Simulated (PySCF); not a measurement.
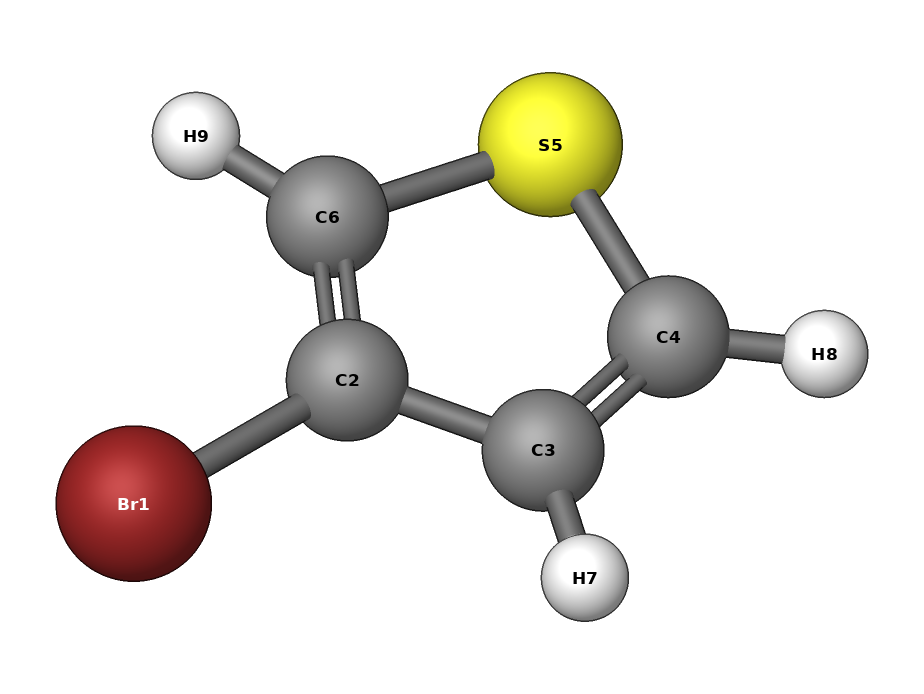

The questions are on Hirshfeld charges. The geometry was computed by an optimisation with GFN2-xTB. No frequency run is at hand to confirm it as a minimum. Properties computed with PBE0/pcSseg-1, gas phase (PySCF 2.14.0).

Question: Which atom carries the highest charge (most positive or least negative)?

Answer: S5 (0.12 e).

Question: And the lowest?

Answer: C6 (−0.10 e).

List the Hirshfeld charges.

| atom | value (e) |
| --- | --- |
| Br1 | −0.02 |
| C2 | −0.03 |
| C3 | −0.08 |
| C4 | −0.08 |
| S5 | 0.12 |
| C6 | −0.10 |
| H7 | 0.06 |
| H8 | 0.06 |
| H9 | 0.06 |

The geometry is semi-empirical. Around Br such bond lengths and angles can be off by a tenth of an ångström or more and by several degrees, and values that hang on the shape move with them.

The PBE0/pcSseg-1 NMR shielding run behind this (9 atoms in its input) took 14 s (wall time) on one thread (processor not recorded).
